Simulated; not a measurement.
# States layer by layer in O/Cu(110)

The density of states of O/Cu(110), projected onto the atoms of each layer (PBE, 6 × 6 k-points in the plane). Symbols along the top name the layers, the dashed line is the Fermi level. The brightest or darkest 1 % of values share one colour.

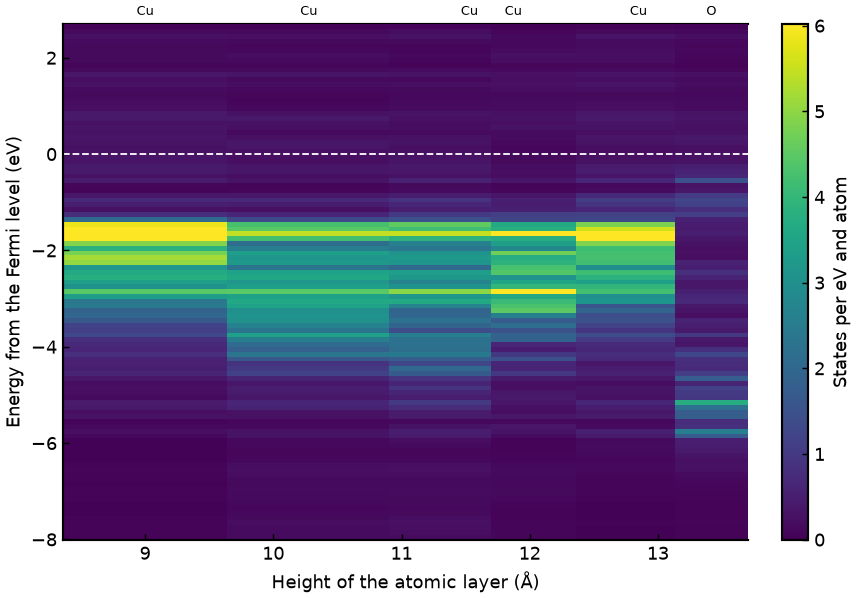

Within 1 eV of the Fermi level the O layer at 13.4 Å (one atom a cell, where full layers have four) has the most states, 0.48 per eV and atom, and the Cu layer at 11.9 Å (one atom a cell, where full layers have four) the fewest, 0.21. There is one O atom to 36.9 Å² of surface. O sits on the upper face alone, in hollows; whether it would rather sit elsewhere isn't told here. The lower face is bare. Only some of the empty bands were computed, so the map stops below the last of them and may lack states near its top.

Run time: 9.5 min on 4 threads of Arm Neoverse V1, shared host (relaxation of atoms and DOS, PBE, Cu16O, 17 atoms, k-mesh 6×6×1, cutoff 420 eV).
